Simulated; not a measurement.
# Dielectric response of NaCl (001) films, part 4 of 5

How well do thin rocksalt NaCl (001) films screen a perpendicular field?

Plane-wave DFT, PBEsol, built-in PAW (the session's first sound run).

So far. Step 17 (Response with the atoms relaxed, 10 atoms, units 5): The induced dipole is that of a conductor 12.37 Å thick. Step 18 (Relaxing the film, 16 atoms, units 8): The gap is 4.98 eV, with the valence edge 6.68 eV and the conduction edge 1.70 eV under the upper vacuum level.

## Step 20: The relaxed film, single point, 16 atoms, units 8

The next thickness, treated alike, so that differences show the interior and the faces cancel.

Input file input.yaml:

```yaml
crystal:
  lattice:
    - [3.98808225, 0.0, 0.0]
    - [0.0, 3.98808225, 0.0]
    - [0.0, 0.0, 37.74]
  atoms:
    - { symbol: Na, position: [0.5, 0.5, 0.2426599212] }
    - { symbol: Cl, position: [0.0, 0.0, 0.239996203] }
    - { symbol: Na, position: [0.0, 0.0, 0.3144240232] }
    - { symbol: Cl, position: [0.5, 0.5, 0.3153226655] }
    - { symbol: Na, position: [0.5, 0.5, 0.3891514549] }
    - { symbol: Cl, position: [0.0, 0.0, 0.3888726386] }
    - { symbol: Na, position: [0.0, 0.0, 0.4629309691] }
    - { symbol: Cl, position: [0.5, 0.5, 0.4630383133] }
    - { symbol: Na, position: [0.5, 0.5, 0.5370690308] }
    - { symbol: Cl, position: [0.0, 0.0, 0.5369616889] }
    - { symbol: Na, position: [0.0, 0.0, 0.6108485441] }
    - { symbol: Cl, position: [0.5, 0.5, 0.6111273611] }
    - { symbol: Na, position: [0.5, 0.5, 0.6855759762] }
    - { symbol: Cl, position: [0.0, 0.0, 0.6846773336] }
    - { symbol: Na, position: [0.0, 0.0, 0.7573400781] }
    - { symbol: Cl, position: [0.5, 0.5, 0.7600037983] }
kpoints:
  mp_grid: { grid: [8, 8, 1] }
hamiltonian:
  xc: pbesol
scf:
  occupations: { method: fixed }
  convergence: { dr2_threshold: 1.0e-09 }
efield:
  axis: 3
  dipole_correction: true
  ramp_position: 0.97
  ramp_width: 0.06
output:
  eigenvalues: true
  dos: { projected: true, e_range: [-7, 7] }
  write_potential: true
  write_density: true
  volumetric_format: npy
checkpoint:
  write: end8.run
  compress: false
  write_wavefunctions: false
```

Started as:

```sh
$ dft run input.yaml --threads 4 --pin off --max-ram 12288MiB --backend cpu --events-out ev --progress --plain --runs-dir out
```

Numbers of over 12 decimals in the logs are rounded to 6 here.

Output:

```text
[...]
Crystal: 16 atoms, lattice volume = 600.247 Å³
Basis set: ecut = 420 eV, 11759 PW (Γ)
Bands: 80, of which v1, the nominal top of the filled ones, is band 64 counted from 1 (63 counted from 0)
Symmetry: 8 space group operations
k-points: 15 of 64
[...]
k-point 1: bands = [... 60 lower, -2.1230, -2.1056, -2.0972, -2.0691, 3.2470, 3.3362, 3.6705, 4.1388, ... 12 higher]
  k-point 2: bands = [... 60 lower, -2.1956, -2.1757, -2.1327, -2.1152, 3.9763, 3.9887, 4.2571, 4.5479, ... 12 higher]
  k-point 14: bands = [... 60 lower, -2.6770, -2.6770, -2.3652, -2.3652, 5.3586, 5.3587, 5.5965, 5.5965, ... 12 higher]
[key lines of the parts left out:]
SCF converged after 8 iterations
Free energy (F): -20321.944626 eV
Fermi energy:    -2.053223 eV
Dipole field:    D = 0.000001 V/Å  (p = 0.000003 e·Å, saw-weighted, corrected)
Work function:   Φ+ = 6.6774 eV   Φ− = 6.6774 eV
```

Run time: 30 s. Hardware: 4 threads of Arm Neoverse V1, shared host; peak memory 1.5 GiB; 2 min of CPU time.

Running mean over 2.82 Å of the planar mean; the ramp of the sawtooth is left out. Electron's electrostatic potential energy less the highest filled level against z:

| z (Å) | electron's electrostatic potential energy less the highest filled level (eV) |
| --- | --- |
| 4 | 6.68 |
| 6 | 6.65 |
| 8 | 2.43 |
| 10 | 0.917 |
| 12 | 0.994 |
| 14 | 1.00 |
| 16 | 0.899 |
| 18 | 1.01 |
| 20 | 1.02 |
| 22 | 0.931 |
| 24 | 0.964 |
| 26 | 0.982 |
| 28 | 0.954 |
| 30 | 3.57 |
| 32 | 6.67 |
| 34 | 6.68 |

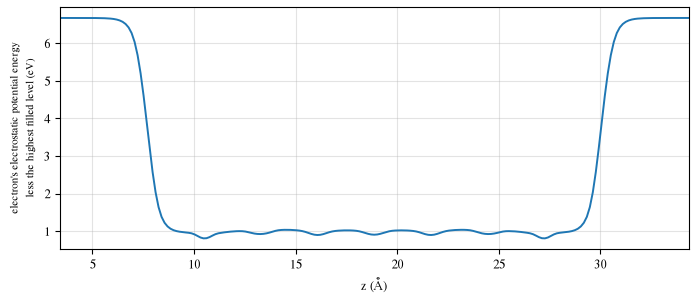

Electron's electrostatic potential energy less the highest filled level, plotted against z.

The gap is 4.98 eV, with the valence edge 6.68 eV and the conduction edge 1.70 eV under the upper vacuum level.

## Step 21: Atoms held, 16 atoms, units 8, field 0.1 V/Å

Changes to input.yaml since step 20:

```diff
@@ -28,3 +28,3 @@
   occupations: { method: fixed }
-  convergence: { dr2_threshold: 1.0e-09 }
+  convergence: { dr2_threshold: 1.0e-10 }
 efield:
@@ -34,5 +34,4 @@
   ramp_width: 0.06
+  amplitude: 0.1
 output:
-  eigenvalues: true
-  dos: { projected: true, e_range: [-7, 7] }
   write_potential: true
@@ -40,5 +39 @@
   volumetric_format: npy
-checkpoint:
-  write: end8.run
-  compress: false
-  write_wavefunctions: false
```

Output:

```text
[...]
Crystal: 16 atoms, lattice volume = 600.247 Å³
Basis set: ecut = 420 eV, 11759 PW (Γ)
Bands: 80, of which v1, the nominal top of the filled ones, is band 64 counted from 1 (63 counted from 0)
Symmetry: 8 space group operations
k-points: 15 of 64
[...]
k-point 0: bands = [... 60 lower, -1.9972, -1.9379, -1.7661, -1.7661, 2.6388, 3.1637, 3.4831, 3.8902, ... 12 higher]
  k-point 1: bands = [... 60 lower, -2.0031, -1.9621, -1.8654, -1.7701, 2.9151, 3.4620, 3.7344, 4.0795, ... 12 higher]
  k-point 2: bands = [... 60 lower, -2.0824, -2.0231, -1.9124, -1.7799, 3.5372, 4.1509, 4.3642, 4.5345, ... 12 higher]
  k-point 14: bands = [... 60 lower, -2.5318, -2.4841, -2.4841, -1.9837, 5.0138, 5.4110, 5.6018, 5.7121, ... 12 higher]
[key lines of the parts left out:]
SCF converged after 10 iterations
Free energy (F): -20321.950728 eV
Fermi energy:    -1.766145 eV
Dipole field:    D = 0.036791 V/Å  (p = 0.122044 e·Å, saw-weighted, corrected)
```

It took 31 s on 4 threads; peak memory 1.5 GiB; 2.1 min of CPU time.

The dipole is 0.122 e·Å, and the gap on the mesh 4.405 eV.

## Step 22: Atoms held, 16 atoms, units 8, field -0.1 V/Å

Changes to input.yaml since step 21:

```diff
@@ -34,3 +34,3 @@
   ramp_width: 0.06
-  amplitude: 0.1
+  amplitude: -0.1
 output:
```

Output:

```text
[...]
Crystal: 16 atoms, lattice volume = 600.247 Å³
Basis set: ecut = 420 eV, 11759 PW (Γ)
Bands: 80, of which v1, the nominal top of the filled ones, is band 64 counted from 1 (63 counted from 0)
Symmetry: 8 space group operations
k-points: 15 of 64
[...]
k-point 0: bands = [... 60 lower, -1.9972, -1.9379, -1.7661, -1.7661, 2.6390, 3.1637, 3.4829, 3.8879, ... 12 higher]
  k-point 1: bands = [... 60 lower, -2.0031, -1.9621, -1.8654, -1.7701, 2.9154, 3.4620, 3.7341, 4.0769, ... 12 higher]
  k-point 2: bands = [... 60 lower, -2.0824, -2.0231, -1.9124, -1.7799, 3.5375, 4.1508, 4.3638, 4.5331, ... 12 higher]
  k-point 14: bands = [... 60 lower, -2.5318, -2.4842, -2.4842, -1.9837, 5.0137, 5.4110, 5.6018, 5.7121, ... 12 higher]
[key lines of the parts left out:]
SCF converged after 10 iterations
Free energy (F): -20321.950728 eV
Fermi energy:    -1.766149 eV
Dipole field:    D = -0.036790 V/Å  (p = -0.122039 e·Å, saw-weighted, corrected)
```

It took 32 s on 4 threads; peak memory 1.5 GiB; 2.1 min of CPU time.

The dipole is -0.122 e·Å, and the gap on the mesh 4.405 eV.

## Step 23: Response with the atoms held, 16 atoms, units 8

This step: plane-wave DFT, PBEsol, built-in PAW; response to a field along the normal, atoms held.

Local field over the applied field, running mean. From the potentials at -0.1 and 0.1 V/Å; running mean over 2.82 Å, taken twice. Table of local field over applied field by z:

| z (Å) | local field over applied field |
| --- | --- |
| 5.0 | 0.989 |
| 7.5 | 0.700 |
| 10.0 | 0.388 |
| 12.5 | 0.391 |
| 15.0 | 0.391 |
| 17.5 | 0.392 |
| 20.0 | 0.392 |
| 22.5 | 0.391 |
| 25.0 | 0.391 |
| 27.5 | 0.385 |
| 30.0 | 0.652 |
| 32.5 | 0.983 |

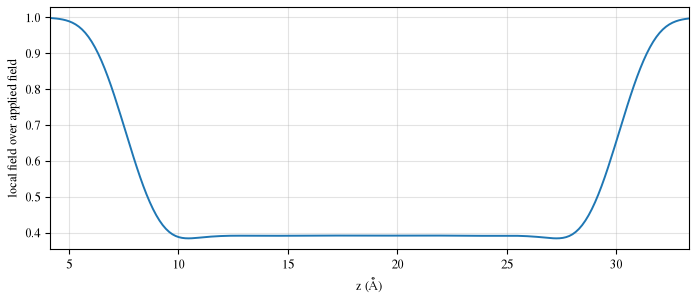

Local field over applied field against z.

The induced dipole is that of a conductor 13.88 Å thick.

## Step 24: Field on, atoms free, 16 atoms, units 8, field 0.05 V/Å

This step: plane-wave DFT, PBEsol, built-in PAW.

The same pair of relaxations in the field for this thickness.

Changes to input.yaml since step 22:

```diff
@@ -34,3 +34,6 @@
   ramp_width: 0.06
-  amplitude: -0.1
+  amplitude: 0.05
+relax:
+  f_tol: 0.0006
+  max_steps: 70
 output:
```

Output:

```text
[...]
Crystal: 16 atoms, lattice volume = 600.247 Å³
Basis set: ecut = 420 eV, 11759 PW (Γ), exchange–correlation on 54×54×512 points (8 copies of the dense FFT grid, shifted against one another)
Bands: 80, of which v1, the nominal top of the filled ones, is band 64 counted from 1 (63 counted from 0)
Symmetry: 8 space group operations
k-points: 15 of 64
[...]
- { symbol: Cl, position: [0.5, 0.5, 0.462961] }
    - { symbol: Na, position: [0.5, 0.5, 0.537158] }
    - { symbol: Cl, position: [0, 0.0, 0.536884] }
    - { symbol: Na, position: [0, 0.0, 0.610948] }
    - { symbol: Cl, position: [0.5, 0.5, 0.611052] }
    - { symbol: Na, position: [0.5, 0.5, 0.685656] }
    - { symbol: Cl, position: [0, 0.0, 0.684629] }
    - { symbol: Na, position: [0, 0.0, 0.757475] }
    - { symbol: Cl, position: [0.5, 0.5, 0.759869] }
[key lines of the parts left out:]
SCF converged after 5 iterations
Free energy (F): -20321.946240 eV
Fermi energy:    -2.019295 eV
Dipole field:    D = 0.025564 V/Å  (p = 0.084802 e·Å, saw-weighted, corrected)
```

Run time: 68 s. Hardware: 4 threads; peak memory 1.3 GiB.

The relaxation took 4 steps and lowered the energy by 5.9e-4 eV; the largest force on the free atoms ends at 1.0e-4 eV/Å.

The dipole is 0.0848 e·Å, and the gap on the mesh 4.912 eV.

## Step 25: Field on, atoms free, 16 atoms, units 8, field -0.05 V/Å

The opposite sign, again from the field-free geometry; the difference of the two cancels what relaxes without a field.

Changes to input.yaml since step 24:

```diff
@@ -34,3 +34,3 @@
   ramp_width: 0.06
-  amplitude: 0.05
+  amplitude: -0.05
 relax:
```

Output:

```text
[...]
Crystal: 16 atoms, lattice volume = 600.247 Å³
Basis set: ecut = 420 eV, 11759 PW (Γ), exchange–correlation on 54×54×512 points (8 copies of the dense FFT grid, shifted against one another)
Bands: 80, of which v1, the nominal top of the filled ones, is band 64 counted from 1 (63 counted from 0)
Symmetry: 8 space group operations
k-points: 15 of 64
[...]
- { symbol: Cl, position: [0.5, 0.5, 0.463116] }
    - { symbol: Na, position: [0.5, 0.5, 0.536986] }
    - { symbol: Cl, position: [0, 0.0, 0.537039] }
    - { symbol: Na, position: [0, 0.0, 0.610764] }
    - { symbol: Cl, position: [0.5, 0.5, 0.611225] }
    - { symbol: Na, position: [0.5, 0.5, 0.685514] }
    - { symbol: Cl, position: [0, 0.0, 0.684744] }
    - { symbol: Na, position: [0, 0.0, 0.757230] }
    - { symbol: Cl, position: [0.5, 0.5, 0.760169] }
[key lines of the parts left out:]
SCF converged after 5 iterations
Free energy (F): -20321.946240 eV
Fermi energy:    -2.019294 eV
Dipole field:    D = -0.025565 V/Å  (p = -0.084802 e·Å, saw-weighted, corrected)
```

Run time: 68 s. Hardware: 4 threads; peak memory 1.3 GiB; 4.5 min of CPU time.

The relaxation took 4 steps and lowered the energy by 5.9e-4 eV; the largest force on the free atoms ends at 1.0e-4 eV/Å.

The dipole is -0.0848 e·Å, and the gap on the mesh 4.912 eV.

## Step 26: Response with the atoms relaxed, 16 atoms, units 8

This step: plane-wave DFT, PBEsol, built-in PAW; response to a field along the normal, atoms relaxed.

Local field over the applied field, running mean. From the potentials at -0.05 and 0.05 V/Å; running mean over 2.82 Å, taken twice. Local field over applied field against z:

| z (Å) | local field over applied field |
| --- | --- |
| 5.0 | 0.983 |
| 7.5 | 0.553 |
| 10.0 | 0.113 |
| 12.5 | 0.182 |
| 15.0 | 0.174 |
| 17.5 | 0.171 |
| 20.0 | 0.173 |
| 22.5 | 0.171 |
| 25.0 | 0.191 |
| 27.5 | 0.112 |
| 30.0 | 0.483 |
| 32.5 | 0.969 |

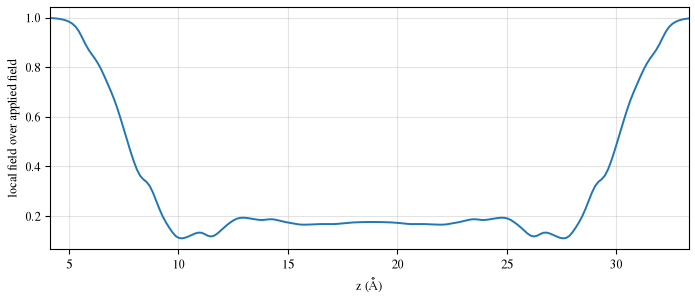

Local field over applied field, plotted against z.

The induced dipole is that of a conductor 19.30 Å thick.

## Step 27: Electronic ε from the series

This step: plane-wave DFT, PBEsol, built-in PAW; permittivity from the thickness series, atoms held.

Each added layer adds t(1 − 1/ε) to the dipole term, so the slope against thickness gives ε without a choice of where the film ends.

Numbers from this step:

| Item | Value |
| --- | --- |
| slope | 0.6079 |
| intercept of the fit | 1.955 Å |
| ε of the interior | 2.550 |

Equivalent conductor thickness against distance between the outer atoms:

| distance between the outer atoms (Å) | equivalent conductor thickness (Å) |
| --- | --- |
| 5.65 | 5.39 |
| 11.25 | 8.79 |
| 19.62 | 13.9 |

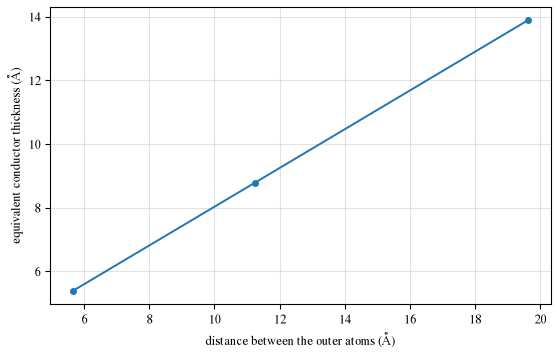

Equivalent conductor thickness, plotted against distance between the outer atoms.

By hand, from the thinnest and the thickest film: slope = (13.885 − 5.391) / (19.625 − 5.651) = 0.608, so ε = 1/(1 − 0.608) = 2.55.

## Step 28: Static ε from the series

This step: plane-wave DFT, PBEsol, built-in PAW; permittivity from the thickness series, atoms relaxed.

The same fit for the relaxed films. The nearer its slope lies to 1, the more ε hangs on small errors.

Numbers from this step:

| Quantity | Value |
| --- | --- |
| slope | 0.8223 |
| intercept of the fit | 3.147 Å |
| ε of the interior | 5.628 |

Equivalent conductor thickness against distance between the outer atoms:

| distance between the outer atoms (Å) | equivalent conductor thickness (Å) |
| --- | --- |
| 5.65 | 7.81 |
| 11.25 | 12.4 |
| 19.63 | 19.3 |

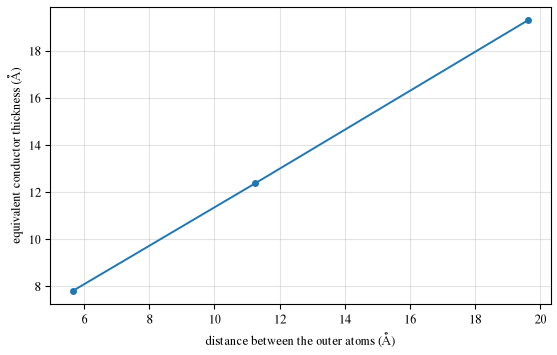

Equivalent conductor thickness against distance between the outer atoms.

By hand, from the thinnest and the thickest film: slope = (19.296 − 7.809) / (19.626 − 5.651) = 0.822, so ε = 1/(1 − 0.822) = 5.62. One nm of such a film has the capacitance of 3.9/5.62 = 0.69 nm of SiO₂ (its equivalent oxide thickness).

[end of part 4 of 5]

[Logs are printed without paths, hosts, clocks, repeated set-up lines and the standing remarks that a program may print on its own settings, such as how far it seeks lower states.]

[Hosts, paths, dates, database ids (printed as entryN), source tags and the programs' standing remarks are cut or masked in the printed files.]

[Maps of the electrostatic potential energy from the program leave out the sawtooth potential of an applied field or a dipole correction, so their vacuum need not be flat; planar profiles and work functions include it.]
